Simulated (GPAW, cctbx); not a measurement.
## Li3Cr: deformation density and structure factors from DFT

Question: by how much does bonding change the X-ray structure factors of Li3Cr, how firmly does DFT give the change, and what does a routine refinement make of it?

The start was made by putting kin elements into a known structure type; the compound need not exist, or be stable, in this form. All numbers below are calculated.

**1. Relax the structure**

The density hangs on the geometry, so cell and atoms are relaxed first, with the symmetry held. The cutoff is set higher than for the density because stress converges slowly with plane waves.

Settings: GPAW 26.7.0, PBE, 670 eV, 8×8×2 k-points (along the axes of the calculation cell), Fermi–Dirac width 0.1 eV, spin-polarised, BFGS to 0.03 eV/Å.

```text
cell
1.0
     1.444000000   -2.437500000    0.000000000
     1.444000000    2.437500000    0.000000000
     0.000000000    0.000000000    9.285000000
Cr Li
1 3
Direct
0.000000000 0.000000000 0.000000000
0.500000000 0.500000000 0.262400000
0.000000000 0.000000000 0.500000000
0.500000000 0.500000000 0.737600000
```

```console
$ OMP_NUM_THREADS=1 mpirun -n 4 gpaw python run.py > gpaw.log
```

```text
BFGS:    0      -13.519098        0.502078
BFGS:    1      -13.528609        0.484918
BFGS:    2      -13.660931        0.185521
BFGS:    3      -13.681373        0.156174
...
BFGS:    6      -13.689410        0.080746
BFGS:    7      -13.692289        0.042796
BFGS:    8      -13.692969        0.021225
cell  2.8311 2.8311 9.8151  90.00 90.00 115.43
volume 71.047 A^3, largest force 0.009 eV/A, largest stress 0.19 GPa
```

After 8 steps the volume has changed by +8.7 % and the energy by -0.174 eV; the largest stress left is 0.19 GPa. It took 2 min on 4 cores of Arm Neoverse V2 (shared host), peak memory 1.1 GiB.

Relaxed structure: Cmmm (no. 65), a = 3.0242 Å, b = 4.7870 Å, c = 9.8151 Å, α = 90.00°, β = 90.00°, γ = 90.00°.

```
atom  mult.    x  y       z
 Cr1      2    0  0       0
 Li1      4  1/2  0  0.2365
 Li2      2    0  0     1/2
```

**2. Density and charge transfer**

X-rays see the whole electron density, so the PAW density is rebuilt with its core regions. Subtracting spherical free atoms from the same code cancels the cores and leaves the deformation density Δρ, the part due to bonding.

Settings: PBE, 550 eV, 9×9×3 k-points (along the axes of the calculation cell), Fermi–Dirac width 0.1 eV, spin-polarised; primitive cell of 4 atoms.

```console
$ OMP_NUM_THREADS=1 mpirun -n 4 gpaw python run.py > gpaw.log
```

```text
|iter:   1|       0s |  -14.105681 | -0.17 |       |  +3.0490|
|iter:   2|       1s |  -13.580148 | -1.31 | -0.56 |  +3.0453|
|iter:   3|       2s |  -13.478337 | -2.18 | -0.68 |  +3.0532|
...
|iter:  15|      10s |  -13.640203c| -6.67 | -3.64 |  +3.8603|
|iter:  16|      10s |  -13.640200c| -7.13 | -4.07c|  +3.8601|
|iter:  17|      11s |  -13.640202c| -7.63c| -4.46c|  +3.8601|
```

```text
grid (32, 32, 108)  electrons 33.000  moved by bonding 0.371 e
deformation density beyond 0.5 A of the nuclei: max 0.037, min -0.200 e/A^3
atom        x       y       z   Voronoi charge  moment
Cr1    0.0000  0.0000  0.0000      0.075       3.24
Li2    0.5000  0.5000  0.2365     -0.038      -0.01
Li3    0.0000  0.0000  0.5000      0.001       0.01
Li4    0.5000  0.5000  0.7635     -0.038      -0.01
mean inner potential of superposed free atoms 11.534 V
total magnetic moment 3.860 muB
```

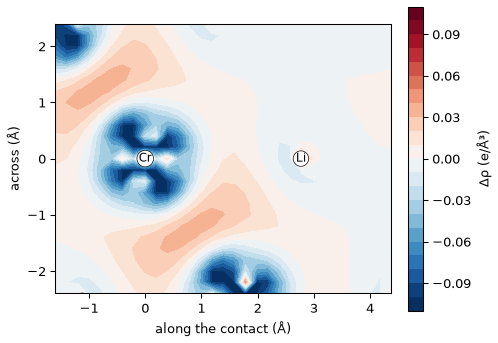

Deformation density in a plane through the shortest contact of the Cr atom at the origin; red gains electrons, blue loses them.

Li gains most (-0.02 e) and Cr loses most (+0.07 e), in averages over each element's sites, which isn't the order of electronegativity: valence and coordination count too, and Voronoi cells cut space at the midplane whatever the atoms' sizes. Along the shortest contact from the Cr atom at the map's origin, Cr–Li at 2.77 Å, Δρ is +0.01 e/Å³ at the midpoint: little piles up between the atoms, as is usual in a metallic crystal, which this run finds. At the midpoints of other shortest contacts it is +0.02 (Cr–Cr, 2.83 Å) and 0.00 (Li–Li, 2.83 Å) e/Å³. Point values carry grid noise of about 0.01 e/Å³. The cell's moment is 3.86 μB; the largest inside an atomic sphere is 3.24 μB. The run needed 17 iterations, 15 s.

**3. Structure factors**

The Fourier components of Δρ, added to those of the free atoms, give the static X-ray structure factors; the Mott–Bethe relation turns them into the Fourier components V of the potential that fast electrons feel.

```text
static structure factors of the conventional cell: F in electrons, V (Mott-Bethe) in volts
   h  k  l      d  |F| table  |F| free   |F| DFT   change   |V| free  |V| DFT  change %
   0  0  1  9.8151    42.136    42.120    42.120   -0.000     2.783    2.783      0.0
   0  0  2  4.9075    39.171    39.080    38.893   -0.187     2.402    2.548      6.1
   0  0  3  3.2717    34.153    33.961    33.462   -0.499     1.733    1.906      9.9
   1  1  0  2.5567    33.331    33.110    32.643   -0.467     1.875    1.973      5.3
   1  1  1  2.4742    32.323    32.107    31.704   -0.403     1.753    1.832      4.5
   0  0  4  2.4538    46.269    46.011    45.358   -0.652     3.750    3.876      3.4
   0  2  0  2.3935    46.234    45.976    45.451   -0.526     3.700    3.797      2.6
   0  2  1  2.3254    32.658    32.450    32.102   -0.348     1.843    1.904      3.3
   1  1  2  2.2675    45.174    44.927    44.474   -0.452     3.466    3.541      2.2
   0  2  2  2.1513    31.067    30.886    30.597   -0.289     1.685    1.728      2.6
   1  1  3  2.0146    31.622    31.463    31.190   -0.273     1.775    1.810      2.0
   0  0  5  1.9630    32.236    32.085    31.755   -0.330     1.846    1.887      2.2
   0  2  3  1.9317    27.709    27.586    27.389   -0.196     1.372    1.395      1.7
   1  1  4  1.7704    28.263    28.177    27.999   -0.178     1.467    1.485      1.2
```

The largest X-ray change is -0.65 e on 004, 1.4 % of |F|. For electrons V goes as (Z − F)/g², so a change of F counts against Z − F, which is small at low angle and wherever the atoms' terms cancel: |V| of 003 moves by +9.9 % (1.73 to 1.91 V) against -1.5 % in |F|. The last three rows still change by up to 0.33 e; the table stops while the angles are still low. The tabulated Hartree–Fock atoms differ from the free DFT atoms by up to 0.26 e, so the choice of reference atom matters too.

**4. Convergence**

Cutoff and k-mesh: one is changed at a time, to find what the result needs.

```csv
run,ΔF 004 (e),ΔF 020 (e),ΔF 003 (e),q(Li) (e),moved (e),time
550 eV 9×9×3,-0.652,-0.526,-0.499,-0.025,0.371,15 s
250 eV 9×9×3,-0.663,-0.536,-0.508,-0.025,0.381,7.7 s
350 eV 9×9×3,-0.657,-0.530,-0.502,-0.026,0.372,11 s
750 eV 9×9×3,-0.651,-0.525,-0.498,-0.026,0.371,26 s
550 eV 3×3×1,-0.558,-0.492,-0.532,-0.029,0.370,5.7 s
550 eV 5×5×2,-0.658,-0.523,-0.486,-0.024,0.376,8.1 s
```

Within 0.01 e of the base on all three: 350 eV 9×9×3 and 750 eV 9×9×3. The largest error, 0.094 e, comes with 550 eV 3×3×1. Times are from shared hosts.

**5. What a spherical-atom refinement makes of it**

Routine crystallography fits spherical atoms. To see the bias, intensities are simulated from tabulated atoms plus the DFT change ΔF, so that bonding alone can misfit (4624 reflections of the full sphere, merged to the counts below, to 0.4 Å, 1.5 % proportional noise plus counting noise, assumed isotropic U as listed, Δρ smeared by the mean U) and refined with cctbx over different ranges.

| range | data | R1 | GooF | U Cr1 (true 0.007) | U Li1 (true 0.0113) | U Li2 (true 0.0113) | largest shift (Å) | Δρ max, min (e/Å³) |
| --- | --- | --- | --- | --- | --- | --- | --- | --- |
| all data | 695 | 0.0049 | 1.04 | 0.0070 | 0.0112 | 0.0112 | 0.0003 | 0.11, -0.24 |
| low resolution, d > 0.84 | 92 | 0.0042 | 1.19 | 0.0066 | 0.0112 | 0.0107 | 0.0013 | 0.06, -0.09 |
| high order, d < 0.75 | 571 | 0.0048 | 0.95 | 0.0070 | 0.0112 | 0.0113 | 0.0011 | 0.08, -0.10 |
| occupancies free, d > 0.7 | 148 | 0.0044 | 1.19 | 0.0068 | 0.0113 | 0.0115 | 0.0004 | 0.05, -0.11 |

With all data GooF is 1.04, so at this noise the bonding hardly shows; the top residual peak, near noise level, lies 1.57 Å from Cr and 1.57 Å from Cr, between them. U of Cr1 is off by -6 % at low resolution and by +0 % from high-order data, where mostly the cores scatter (GooF 0.95). With Cr1 held at 1 and the scale free, the other occupancies refine to Li1 1.000(0.007) and Li2 1.011(0.010), within three s.u. of full.

**6. Answer**

Bonding moves 0.37 e in the primitive cell of Li3Cr and changes the structure factors of the conventional cell in the table above by at most 0.65 e (004, 1.4 %), and among reflections above 2 % of the strongest by up to 1.5 % (003). The shortest bond, Cr–Li, has Δρ = +0.01 e/Å³ at its midpoint, with no localised bond charge. Within 0.01 e of the base on all three: 350 eV 9×9×3 and 750 eV 9×9×3. The largest error, 0.094 e, comes with 550 eV 3×3×1. With all data GooF is 1.04, so at this noise the bonding hardly shows. Limits: static density, frozen cores, no spin–orbit coupling; a ferromagnetic start is the only order tried, and the real ground state may be antiferromagnetic or insulating.

[Outputs are excerpts: Python notices, other lines and further rows are left out; steps that failed or that the build refused (PBEsol, TPSS) are not shown.]

[Logs are printed without paths, hosts, clocks, repeated set-up lines and the standing remarks that a program may print on its own settings, such as how far it seeks lower states.]
